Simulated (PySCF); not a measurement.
C5H11ClSi2

Input

```
{"job": {"kind": "nmr", "xc": "PBE0", "basis": "pcSseg-1"}, "charge": 0, "multiplicity": 1}
Si     2.191411    -0.517213     1.324506
C      0.590247    -0.550194     0.328818
C      0.221296    -1.541572    -0.488201
Si    -1.477322    -1.268578    -1.245242
C     -1.762422     0.190190    -0.055792
C     -0.367775     0.619298     0.423147
C      0.197324     1.726655    -0.460593
Cl    -0.741408     3.235301    -0.309544
H      2.829167    -1.829897     1.241254
H      1.867138    -0.188602     2.715080
H      3.098828     0.503320     0.787795
H      0.856917    -2.399839    -0.642322
H     -1.435356    -0.888415    -2.661720
H     -2.414307    -2.375472    -1.044809
H     -2.347052    -0.139581     0.803381
H     -2.293627     1.036123    -0.485849
H     -0.405867     0.992621     1.452610
H      0.161600     1.431930    -1.509986
H      1.221405     1.973175    -0.179993
```

Run with:

```sh
OMP_NUM_THREADS=1 python probes_run.py task.json out
```

Geometry: GFN2-xTB.

All numbers below come from PBE0/pcSseg-1, SCF density, gas phase, non-relativistic in PySCF.

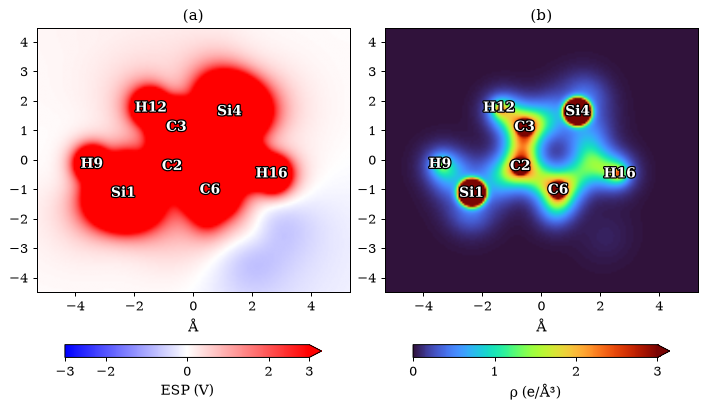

Figure 1. (a) molecular electrostatic potential; (b) total electron density on the plane of atoms Si1, C2 and C6.

Question: What does the map show?

Answer: Atoms in the plane: Si, C and H. C–C (1.34 Å): ρ is about 2.3 e/Å³ halfway. C–Si (1.88 Å): ρ is about 0.93 e/Å³ halfway. C–H (1.08 Å): the density is about 2 e/Å³ at the midpoint. C–C (1.51 Å): ρ at the midpoint is about 1.7 e/Å³. Si–H (1.46 Å): the density is about 0.81 e/Å³ at the midpoint. In this plane, outside the dense part of the molecule, the potential is most negative (−0.7 V) near Cl8, which lies off the plane.

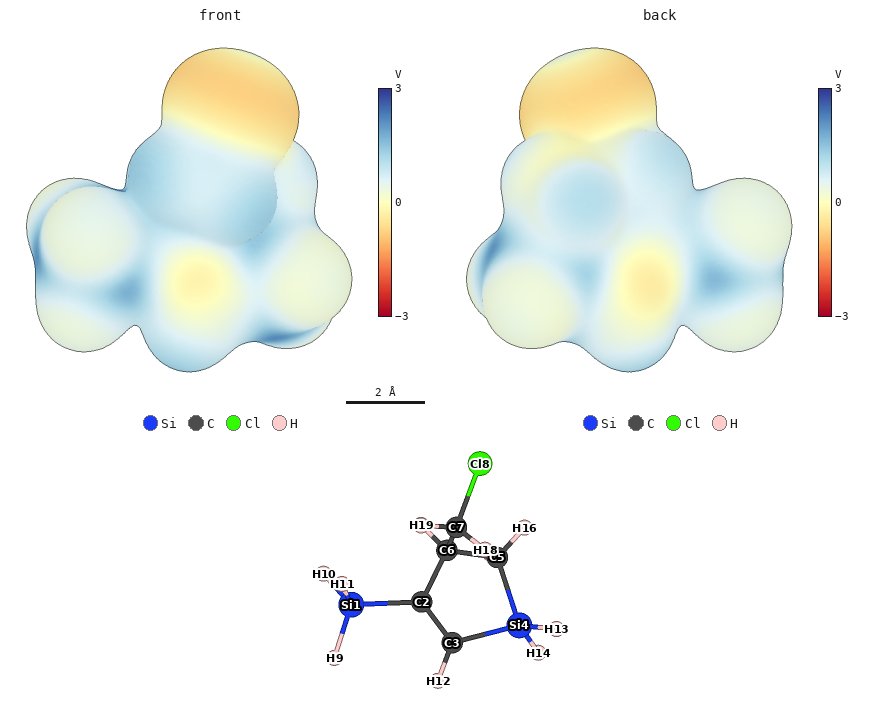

Figure 2. The electrostatic potential painted on the density surface at 0.004 e/bohr³, seen from the front and from behind; the colour scale runs from red (negative) to blue (positive). The bare structure is drawn below in the same view.

Question: Which sites attract a positive test charge, and which a negative one?

Answer: A positive charge is drawn to the negative regions and a negative charge to the positive ones. The most negative region (about −0.8 V, or −18 kcal/mol for a unit charge) lies over Cl8, the most positive (about +2.0 V, or +46 kcal/mol for a unit charge) over Si1 and Si4. Cl8 shows a σ-hole: about +0.4 V, or +9 kcal/mol for a unit charge at the tip opposite its bond, against about −0.6 V, or −14 kcal/mol for a unit charge on its flanks.

Question: What dipole moment does the calculation give?

Answer: Its dipole moment is 1.80 D.

Cost: the PBE0/pcSseg-1 NMR shielding run behind this (19 atoms in its input) needed 76 s of wall time on one thread of Intel Xeon at 2.7 GHz, with a peak memory of 1 GiB. The host was shared, so the time is rough.
